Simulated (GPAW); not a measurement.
**How the plane-wave cutoff moves the magnetism of 1 ML Co on Mo(001), 2 substrate layers**

Aim: see how far moments and order energies of 1 ML Co on Mo(001), 2 substrate layers move with the plane-wave cutoff, and what each rung costs.

Method: LDA; plane waves with GPAW's PAW setups, scalar-relativistic, in GPAW 26.7.0.

## 1. Starting point

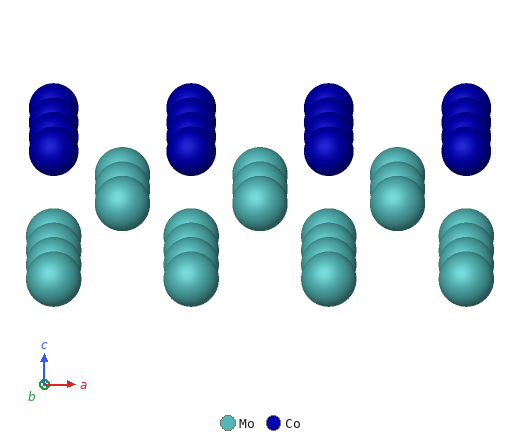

Start, viewed nearly edge on; molybdenum teal, cobalt blue. 3×3×1 cells are drawn. Some periodic images of atoms are drawn too.

The cell holds 3 atoms: 2 Mo and 1 Co. Its edges and angles: a = 3.147 Å, b = 3.147 Å, c = 16.943 Å, α = 90.0°, β = 90.0°, γ = 90.0°. pseudomorphic film on the substrate's lattice, hard-sphere layer spacings, unrelaxed, 14 A of vacuum. Vacuum lies along c.

## 2. Rung 1 (250 eV), start ferro +

The ladder starts at a low cutoff and climbs, to see from where on the results stand still.

order1.py

```python
import json
import numpy as np
from ase import Atoms
from ase.parallel import paropen, parprint
from gpaw import GPAW

atoms = Atoms(['Mo', 'Mo', 'Co'],
    cell=[[3.14683, 0.0, 0.0],
         [0.0, 3.14683, 0.0],
         [0.0, 0.0, 16.942539]],
    scaled_positions=[[0.0, 0.0, 0.413161],
         [0.5, 0.5, 0.506029],
         [0.0, 0.0, 0.586839]],
    pbc=True,
    magmoms=[0.0, 0.0, 2.0])
atoms.calc = GPAW(mode={'name': 'pw', 'ecut': 250},
    xc='LDA',
    kpts={'size': (8, 8, 1), 'gamma': True},
    occupations={'name': 'fermi-dirac', 'width': 0.1},
    convergence={'density': 1e-05, 'energy': 1e-05},
    maxiter=200,
    symmetry={'tolerance': 1e-4},
    txt='order1.txt')
e = atoms.get_potential_energy(force_consistent=True)
res = {'free_energy': e, 'energy_sigma0': atoms.get_potential_energy(), 'fermi_energy': atoms.calc.get_fermi_level()}
res['moments'] = atoms.get_magnetic_moments().tolist()
res['total'] = atoms.get_magnetic_moment()
parprint('site moments (muB):', np.round(res['moments'], 3))
parprint(f"total moment: {res['total']:.3f} muB")
parprint(f'free energy: {e:.6f} eV')
atoms.calc.write('order1.gpw')
with paropen('results.json', 'w') as f:
    json.dump(res, f)
```

Launch:

```console
> OMP_NUM_THREADS=1 mpirun -n 2 gpaw python order1.py > order1.log
```

Log:

```text
site moments (muB): [ 0.06  -0.01   1.148]
total moment: 1.269 muB
free energy: -27.574312 eV

--- order1.txt ---
Input parameters:
  mode=PW(ecut=250),
  convergence={'density': 1e-05, 'energy': 1e-05},
  kpts=MonkhorstPack(size=(8, 8, 1), gamma=True),
  maxiter=200,
  occupations=Occupations(name='fermi-dirac', width=0.1),
  symmetry=Symmetry(tolerance=0.0001),
  xc=XC(name='LDA')

Diagonalizing LCAO Hamiltonian
Converting LCAO to pw mode
   .-------.
  /|       |
 * |       |
 | |       |
 | |       |
 | |       |
 | |       |
 | |       |
 | |       |
 | |       |
 | |       |
 Co|  Mo   |
 | |       |
 | |       |
 Mo|       |
 | |       |
 | |       |
 | |       |
 | |       |
 | |       |
 | |       |
 | .-------.
 |/       /
 *-------*

Atoms  # Å, Bohr magnetons
|   | symbol |        x |        y |        z |    initial magnetic moments |
|---|--------|----------|----------|----------|-----------------------------|
| 0 |     Mo | 0.000000 | 0.000000 | 6.999996 | ( 0.0000,  0.0000,  0.0000) |
| 1 |     Mo | 1.573415 | 1.573415 | 8.573416 | ( 0.0000,  0.0000,  0.0000) |
| 2 |     Co | 0.000000 | 0.000000 | 9.942543 | ( 0.0000,  0.0000,  2.0000) |

Unit cell  # Å
| periodic |        x |        y |         z |   lengths |    angles |
|----------|----------|----------|-----------|-----------|-----------|
|      yes | 3.146830 | 0.000000 |  0.000000 |  3.146830 | 90.000000 |
|      yes | 0.000000 | 3.146830 |  0.000000 |  3.146830 | 90.000000 |
|      yes | 0.000000 | 0.000000 | 16.942539 | 16.942539 | 90.000000 |

Number of symmetries: 8

BZ-sampling:
  Number of BZ points: 64
  Number of IBZ points: 15

  Monkhorst-Pack size: [8, 8, 1]
  Monkhorst-Pack shift: [0.0625, 0.0625, 0.0]

Plane wave coefficients: 1532
Cutoff: 250.0 eV

Spin-components: 2 (collinear spins)
Bands:           28
Projectors:      18
Spin-degeneracy: 1
Datatype:        complex128

Parallelization:
  kpt:    2
  domain: 1
  band:   1

Density:
  Valence electrons: 37.0
  Components: 2
  Grid points: [12 12 63]
  Charge: 0.0  # |e|

Potential:
  Grid points: [12 12 63]

[... setups left out ...]
Reference energy: -257877.892779  # eV

eigensolver:
  PPCG
  Converge bands: occupied
  niter=2

density mixing:
  MSR1-Mixer
  Pratt-step length: 0.05
  Maximum mixing coefficient: 0.75
  Old densities: 10
  SVD Regularization: 0.005
  Good broyden scale: 1.0
  Trust region scale: 1.0
  Backstep threshold: 4.0
  History deletion threshold: 6.0
  Fourier metric: weight=20.0, sigma=0.015

occupation numbers:
  Fermi-Dirac:
    width: 0.1000  # eV

poisson solver:
  ecut: 2000.0  # eV

xc functional:
  name: None

convergence criteria:
- Maximum integral of absolute [dens]ity change: 1e-05 electrons / valence electron
- Maximum [total energy] change in last 3 cyles: 1e-05 eV / valence electron
- Maximum integral of absolute [eigenst]ate change: 4e-08 eV^2 / valence electron
maximum number of iterations: 200

SCF iterations
|iter     |      energy | eigst |  dens |  magmom |
|---------|-------------|-------|-------|---------|
|iter:   1|       0s |  -33.301287 | -0.10 |       |  +2.0035|
|iter:   2|       1s |  -31.512761 | -0.86 | -0.66 |  +1.9372|
|iter:   3|       2s |  -29.656605 | -1.48 | -0.75 |  +1.9499|
|iter:   4|       3s |  -28.957542 | -2.03 | -0.86 |  +1.9044|
|iter:   5|       4s |  -28.020195 | -1.25 | -0.96 |  +1.7925|
|iter:   6|       5s |  -27.632828 | -1.50 | -1.17 |  +1.7453|
|iter:   7|       6s |  -27.491387 | -1.76 | -1.34 |  +1.6574|
|iter:   8|       7s |  -27.477694 | -2.42 | -1.61 |  +1.6153|
|iter:   9|       8s |  -27.470396 | -3.39 | -1.67 |  +1.5680|
|iter:  10|       9s |  -27.474501 | -3.46 | -1.89 |  +1.4755|
|iter:  11|      10s |  -27.477029 | -3.90 | -2.13 |  +1.4104|
|iter:  12|      11s |  -27.479842 | -3.75 | -2.42 |  +1.3525|
|iter:  13|      12s |  -27.477828 | -4.04 | -2.16 |  +1.3162|
|iter:  14|      13s |  -27.477923 | -4.48 | -2.87 |  +1.2962|
|iter:  15|      14s |  -27.477979c| -5.05 | -2.98 |  +1.2854|
|iter:  16|      15s |  -27.477988c| -5.92 | -3.34 |  +1.2789|
|iter:  17|      16s |  -27.478010c| -6.26 | -3.41 |  +1.2751|
|iter:  18|      17s |  -27.478032c| -6.66 | -3.86 |  +1.2744|
|iter:  19|      18s |  -27.478014c| -6.95 | -3.80 |  +1.2717|
|iter:  20|      20s |  -27.478035c| -7.22 | -4.08 |  +1.2709|
|iter:  21|      21s |  -27.478044c| -7.75c| -4.24 |  +1.2691|
|iter:  22|      21s |  -27.478054c| -7.75c| -4.53 |  +1.2686|
|iter:  23|      22s |  -27.478051c| -7.72c| -4.57 |  +1.2688|
|iter:  24|      22s |  -27.478054c| -8.03c| -4.90 |  +1.2685|
|iter:  25|      23s |  -27.478054c| -8.79c| -5.12c|  +1.2686|

Converged in 25 steps
Energy contributions relative to reference atoms: (reference = -257877.892779)

Energy contributions:
  Kinetic:         -32.680355
  Coulomb:          21.201549
  Zero:              0.564534
  External:          0.000000
  Xc:              -16.467524
  Entropy:          -0.192517
  Spinorbit:         0.000000
  ----------------------------
  Free energy:     -27.574312
  Extrapolated:    -27.478054

dipole moment: (-20.230466, -20.230466, -0.043567)  # |e|*Ang

Total magnetic moment: (0.000000, 0.000000, 1.268618)

Local magnetic moments
|        x |        y |         z |
|----------|----------|-----------|
| 0.000000 | 0.000000 |  0.059926 |  # Mo   0
| 0.000000 | 0.000000 | -0.009633 |  # Mo   1
| 0.000000 | 0.000000 |  1.147625 |  # Co   2

Fermi level: -0.120
Eigenvalues  # (at kpt = [0.000, 0.000, 0.000])
| band index |      eig [eV] | occ [0-1] |      eig [eV] | occ [0-1] |
|------------|---------------|-----------|---------------|-----------|
|          0 |       -61.167 |     1.000 |       -61.163 |     1.000 |
|        ... |               |           |               |           |
|         12 |        -2.231 |     1.000 |        -1.678 |     1.000 |
|         13 |        -1.758 |     1.000 |        -1.046 |     1.000 |
|         14 |        -1.758 |     1.000 |        -0.961 |     1.000 |
|         15 |        -1.725 |     1.000 |        -0.961 |     1.000 |
|         16 |        -1.147 |     1.000 |        -0.440 |     0.961 |
|         17 |        -0.635 |     0.994 |        -0.440 |     0.961 |
|         18 |        -0.635 |     0.994 |        -0.228 |     0.746 |
|         19 |        -0.171 |     0.624 |        -0.100 |     0.450 |
|         20 |         0.102 |     0.098 |         0.410 |     0.005 |
|         21 |         0.315 |     0.013 |         0.559 |     0.001 |
|         22 |         1.741 |     0.000 |         1.850 |     0.000 |
|         23 |         1.741 |     0.000 |         1.850 |     0.000 |
|         24 |         2.519 |     0.000 |         2.624 |     0.000 |
|         25 |         2.871 |     0.000 |         2.948 |     0.000 |
|         26 |         3.864 |     0.000 |         3.941 |     0.000 |
|         27 |         4.173 |     0.000 |         4.197 |     0.000 |

No gap
No difference between direct/indirect transitions
```

Elapsed: 27 s, on 2 MPI ranks of Arm Neoverse V1, shared host; peak memory 0.36 GiB; 54 s of CPU time.

Spin moment in the augmentation sphere by atom:

```csv
atom,spin moment in the augmentation sphere (μB)
Mo1,0.06
Mo2,-0.01
Co3,1.15
```

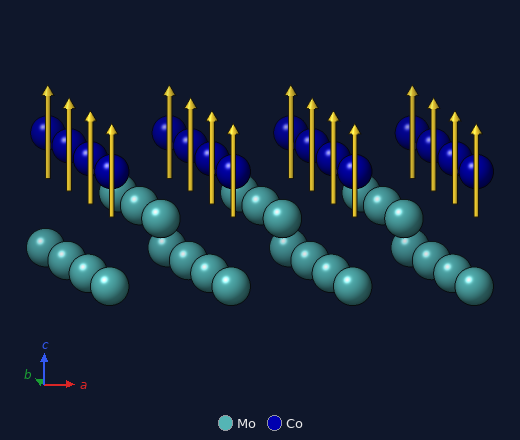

Spin moment in the augmentation sphere as arrows, the longest 1.15 μB. Up and down stand for the sign. Arrows give size and sign along the axis of quantisation, drawn up and down the page. 3×3×1 cells are drawn. Some periodic images of atoms are drawn too.

Read from the output:

```yaml
magnetization: 1.269 μB
final_state: ferromagnetic
```

After 25 cycles the largest moment stands at 1.15 μB.

## 3. Rung 1 (250 eV), start antiferro q=(1/2,1/2,0) +-

The second start gives the energy difference between the two end states, the quantity that is followed up the ladder. Its q is in fractions of the reciprocal vectors of the first run's cell.

order2.py

```python
import json
import numpy as np
from ase import Atoms
from ase.parallel import paropen, parprint
from gpaw import GPAW

atoms = Atoms(['Mo', 'Mo', 'Mo', 'Mo', 'Co', 'Co'],
    cell=[[6.29366, 0.0, 0.0],
         [3.14683, 3.14683, 0.0],
         [0.0, 0.0, 16.942539]],
    scaled_positions=[[0.0, 0.0, 0.413161],
         [0.5, 0.0, 0.413161],
         [0.0, 0.5, 0.506029],
         [0.5, 0.5, 0.506029],
         [0.0, 0.0, 0.586839],
         [0.5, 0.0, 0.586839]],
    pbc=True,
    magmoms=[0.0, 0.0, 0.0, 0.0, 2.0, -2.0])
atoms.calc = GPAW(mode={'name': 'pw', 'ecut': 250},
    xc='LDA',
    kpts={'size': (4, 8, 1), 'gamma': True},
    occupations={'name': 'fermi-dirac', 'width': 0.1},
    convergence={'density': 1e-05, 'energy': 1e-05},
    maxiter=200,
    symmetry={'tolerance': 1e-4},
    txt='order2.txt')
e = atoms.get_potential_energy(force_consistent=True)
res = {'free_energy': e, 'energy_sigma0': atoms.get_potential_energy(), 'fermi_energy': atoms.calc.get_fermi_level()}
res['moments'] = atoms.get_magnetic_moments().tolist()
res['total'] = atoms.get_magnetic_moment()
parprint('site moments (muB):', np.round(res['moments'], 3))
parprint(f"total moment: {res['total']:.3f} muB")
parprint(f'free energy: {e:.6f} eV')
atoms.calc.write('order2.gpw')
with paropen('results.json', 'w') as f:
    json.dump(res, f)
```

Launch:

```console
> OMP_NUM_THREADS=1 mpirun -n 2 gpaw python order2.py > order2.log
```

Log:

```text
UserWarning: Initial realspace grid (24,18,63) inconsistent with symmetries.
UserWarning: Initial realspace grid (24,18,63) inconsistent with symmetries.
UserWarning: Using symmetrized grid: (24,24,63).

UserWarning: Using symmetrized grid: (24,24,63).

site moments (muB): [ 0.19  -0.19   0.     0.     1.537 -1.537]
total moment: -0.000 muB
free energy: -55.311798 eV

--- order2.txt ---
Input parameters:
  mode=PW(ecut=250),
  convergence={'density': 1e-05, 'energy': 1e-05},
  kpts=MonkhorstPack(size=(4, 8, 1), gamma=True),
  maxiter=200,
  occupations=Occupations(name='fermi-dirac', width=0.1),
  symmetry=Symmetry(tolerance=0.0001),
  xc=XC(name='LDA')

Diagonalizing LCAO Hamiltonian
Converting LCAO to pw mode

       Co   MoCo   Mo

       Mo     Mo

Atoms  # Å, Bohr magnetons
|   | symbol |        x |        y |        z |    initial magnetic moments |
|---|--------|----------|----------|----------|-----------------------------|
| 0 |     Mo | 0.000000 | 0.000000 | 6.999996 | ( 0.0000,  0.0000,  0.0000) |
| 1 |     Mo | 3.146830 | 0.000000 | 6.999996 | ( 0.0000,  0.0000,  0.0000) |
| 2 |     Mo | 1.573415 | 1.573415 | 8.573416 | ( 0.0000,  0.0000,  0.0000) |
| 3 |     Mo | 4.720245 | 1.573415 | 8.573416 | ( 0.0000,  0.0000,  0.0000) |
| 4 |     Co | 0.000000 | 0.000000 | 9.942543 | ( 0.0000,  0.0000,  2.0000) |
| 5 |     Co | 3.146830 | 0.000000 | 9.942543 | ( 0.0000,  0.0000, -2.0000) |

Number of symmetries: 4

BZ-sampling:
  Number of BZ points: 32
  Number of IBZ points: 13

  Monkhorst-Pack size: [4, 8, 1]
  Monkhorst-Pack shift: [0.125, 0.0625, 0.0]

Plane wave coefficients: 3044
Cutoff: 250.0 eV

[...]
Converged in 24 steps
Energy contributions relative to reference atoms: (reference = -515755.785558)

Energy contributions:
  Kinetic:         -63.755748
  Coulomb:          41.074355
  Zero:              1.126527
  External:          0.000000
  Xc:              -33.417575
  Entropy:          -0.339358
  Spinorbit:         0.000000
  ----------------------------
  Free energy:     -55.311798
  Extrapolated:    -55.142119

dipole moment: (-104.546034, -40.471546, -0.081528)  # |e|*Ang

Total magnetic moment: (0.000000, 0.000000, -0.000010)

Local magnetic moments
|        x |        y |         z |
|----------|----------|-----------|
| 0.000000 | 0.000000 |  0.190223 |  # Mo   0
| 0.000000 | 0.000000 | -0.190227 |  # Mo   1
| 0.000000 | 0.000000 |  0.000001 |  # Mo   2
| 0.000000 | 0.000000 |  0.000001 |  # Mo   3
| 0.000000 | 0.000000 |  1.536870 |  # Co   4
| 0.000000 | 0.000000 | -1.536875 |  # Co   5

Fermi level: -0.102
Eigenvalues  # (at kpt = [0.000, 0.000, 0.000])
| band index |      eig [eV] | occ [0-1] |      eig [eV] | occ [0-1] |
|------------|---------------|-----------|---------------|-----------|
|          0 |       -61.103 |     1.000 |       -61.103 |     1.000 |
|        ... |               |           |               |           |
|         29 |        -1.219 |     1.000 |        -1.219 |     1.000 |
|         30 |        -1.171 |     1.000 |        -1.171 |     1.000 |
|         31 |        -1.171 |     1.000 |        -1.171 |     1.000 |
|         32 |        -0.645 |     0.996 |        -0.645 |     0.996 |
[...]
|         42 |         1.712 |     0.000 |         1.712 |     0.000 |
|         43 |         1.821 |     0.000 |         1.821 |     0.000 |
|         44 |         1.821 |     0.000 |         1.821 |     0.000 |
|        ... |               |           |               |           |
|         48 |         2.850 |     0.000 |         2.850 |     0.000 |

No gap
No difference between direct/indirect transitions
```

Wall time 2.2 min (2 MPI ranks); peak memory 0.54 GiB; 4.5 min of CPU time.

Spin moment in the augmentation sphere by atom:

```csv
atom,spin moment in the augmentation sphere (μB)
Mo1,0.19
Mo2,-0.19
Mo3,0.00
Mo4,0.00
Co5,1.54
Co6,-1.54
```

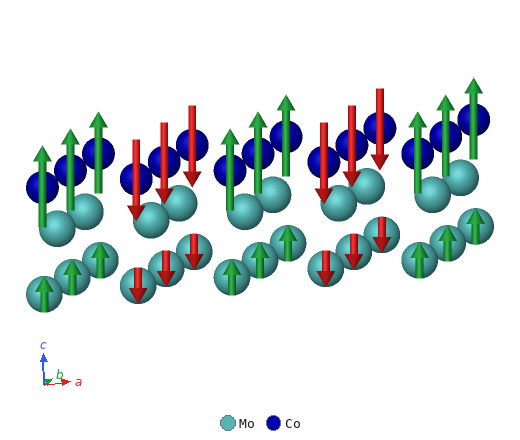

Spin moment in the augmentation sphere as arrows, the longest 1.54 μB. Up and down stand for the sign. Arrows give size and sign along the axis of quantisation, drawn up and down the page. Each arrow also spans its atom, so small moments look longer than they are. The two directions have two colours. 2×2×1 cells are drawn. Some periodic images of atoms are drawn too.

Numbers from this step:

- magnetization: 0 μB
- final state: antiferromagnetic

This start lies -81.6 meV a seeded atom from the first; its largest moment is 1.54 μB.

## 4. Rung 2 (325 eV), start ferro +

order1.py is the script of step 2 with these lines changed:

```diff
@@ -15,3 +15,3 @@
     magmoms=[0.0, 0.0, 2.0])
-atoms.calc = GPAW(mode={'name': 'pw', 'ecut': 250},
+atoms.calc = GPAW(mode={'name': 'pw', 'ecut': 325},
     xc='LDA',
```

Launch:

```console
> OMP_NUM_THREADS=1 mpirun -n 2 gpaw python order1.py > order1.log
```

Log:

```text
site moments (muB): [ 0.068 -0.007  1.176]
total moment: 1.314 muB
free energy: -28.771911 eV

--- order1.txt ---
Input parameters:
  mode=PW(ecut=325),
  convergence={'density': 1e-05, 'energy': 1e-05},
  kpts=MonkhorstPack(size=(8, 8, 1), gamma=True),
  maxiter=200,
  occupations=Occupations(name='fermi-dirac', width=0.1),
  symmetry=Symmetry(tolerance=0.0001),
  xc=XC(name='LDA')

Diagonalizing LCAO Hamiltonian
[...]
|         14 |        -1.789 |     1.000 |        -0.969 |     1.000 |
|         15 |        -1.752 |     1.000 |        -0.969 |     1.000 |
[...]
|         24 |         2.491 |     0.000 |         2.600 |     0.000 |
|         25 |         2.816 |     0.000 |         2.901 |     0.000 |
|         26 |         3.851 |     0.000 |         3.934 |     0.000 |
|         27 |         4.266 |     0.000 |         4.288 |     0.000 |

No gap
No difference between direct/indirect transitions

[key lines of the parts left out:]
Free energy:     -28.771911
Converged in 24 steps
dipole moment: (-20.219367, -20.219367, -0.044407)  # |e|*Ang
Fermi level: -0.125
```

Wall time 35 s (2 MPI ranks); peak memory 0.4 GiB.

This step gave:

* magnetization: 1.314 μB
* final state: ferromagnetic
* largest moment: 1.176 μB

The largest moment moves by +0.03 μB from rung 1, at 1.3 times its CPU time.

## 5. Rung 2 (325 eV), start antiferro q=(1/2,1/2,0) +-

order2.py is the script of step 3 with these lines changed:

```diff
@@ -18,3 +18,3 @@
     magmoms=[0.0, 0.0, 0.0, 0.0, 2.0, -2.0])
-atoms.calc = GPAW(mode={'name': 'pw', 'ecut': 250},
+atoms.calc = GPAW(mode={'name': 'pw', 'ecut': 325},
     xc='LDA',
```

Launch:

```console
> OMP_NUM_THREADS=1 mpirun -n 2 gpaw python order2.py > order2.log
```

Log:

```text
UserWarning: Initial realspace grid (27,20,72) inconsistent with symmetries.
UserWarning: Initial realspace grid (27,20,72) inconsistent with symmetries.
UserWarning: Using symmetrized grid: (27,27,72).

UserWarning: Using symmetrized grid: (27,27,72).

site moments (muB): [ 0.197 -0.197 -0.    -0.     1.545 -1.545]
total moment: 0.000 muB
free energy: -57.706529 eV

--- order2.txt ---
Input parameters:
[...]
|         31 |        -1.186 |     1.000 |        -1.186 |     1.000 |
[...]
|         41 |         1.367 |     0.000 |         1.367 |     0.000 |
|         42 |         1.697 |     0.000 |         1.697 |     0.000 |
|         43 |         1.788 |     0.000 |         1.788 |     0.000 |
|        ... |               |           |               |           |
|         48 |         2.834 |     0.000 |         2.834 |     0.000 |

No gap
No difference between direct/indirect transitions

[key lines of the parts left out:]
Free energy:     -57.706529
Converged in 34 steps
dipole moment: (-104.526946, -40.449130, -0.082852)  # |e|*Ang
Fermi level: -0.107
```

It took 4.6 min on 2 MPI ranks; peak memory 0.65 GiB.

This step gave:

| Property | Result |
| --- | --- |
| magnetization | 0 μB |
| final state | antiferromagnetic |
| largest moment | 1.545 μB |

This start lies -81.4 meV a seeded atom from the first, a change of +0.2 meV since rung 1; its largest moment is 1.55 μB.

## 6. Rung 3 (400 eV), start ferro +

order1.py is the script of step 4 with these lines changed:

```diff
@@ -15,3 +15,3 @@
     magmoms=[0.0, 0.0, 2.0])
-atoms.calc = GPAW(mode={'name': 'pw', 'ecut': 325},
+atoms.calc = GPAW(mode={'name': 'pw', 'ecut': 400},
     xc='LDA',
```

Launch:

```console
> OMP_NUM_THREADS=1 mpirun -n 2 gpaw python order1.py > order1.log
```

Log:

```text
site moments (muB): [ 0.068 -0.007  1.178]
total moment: 1.314 muB
free energy: -29.089509 eV

--- order1.txt ---
Input parameters:
  mode=PW(ecut=400),
  convergence={'density': 1e-05, 'energy': 1e-05},
  kpts=MonkhorstPack(size=(8, 8, 1), gamma=True),
  maxiter=200,
  occupations=Occupations(name='fermi-dirac', width=0.1),
  symmetry=Symmetry(tolerance=0.0001),
  xc=XC(name='LDA')

Diagonalizing LCAO Hamiltonian
[...]
|         14 |        -1.789 |     1.000 |        -0.970 |     1.000 |
|         15 |        -1.755 |     1.000 |        -0.970 |     1.000 |
[...]
|         24 |         2.487 |     0.000 |         2.595 |     0.000 |
|         25 |         2.818 |     0.000 |         2.903 |     0.000 |
|         26 |         3.851 |     0.000 |         3.934 |     0.000 |
|         27 |         4.247 |     0.000 |         4.269 |     0.000 |

No gap
No difference between direct/indirect transitions

[key lines of the parts left out:]
Free energy:     -29.089509
Converged in 24 steps
dipole moment: (-20.219672, -20.219672, -0.044306)  # |e|*Ang
Fermi level: -0.126
```

Wall time 43 s (2 MPI ranks); peak memory 0.44 GiB.

Read from the output:

```yaml
magnetization: 1.314 μB
final_state: ferromagnetic
largest_moment: 1.178 μB
```

The largest moment is that of rung 2, at 1.2 times its CPU time.

(Part 1 of 2 ends here.)

[Logs and program files are shortened in this print: banners, set-up blocks, solver, clock and traceback lines can be left out without a mark of their own.]

[Logs are printed without paths, hosts, clocks, repeated set-up lines and the standing remarks that a program may print on its own settings, such as how far it seeks lower states.]

[Hosts, paths, dates, database ids (printed as entryN), source tags and the programs' standing remarks are cut or masked in the printed files.]

[Where a cell is said to come from a database of computed structures, the database is the Materials Project.]
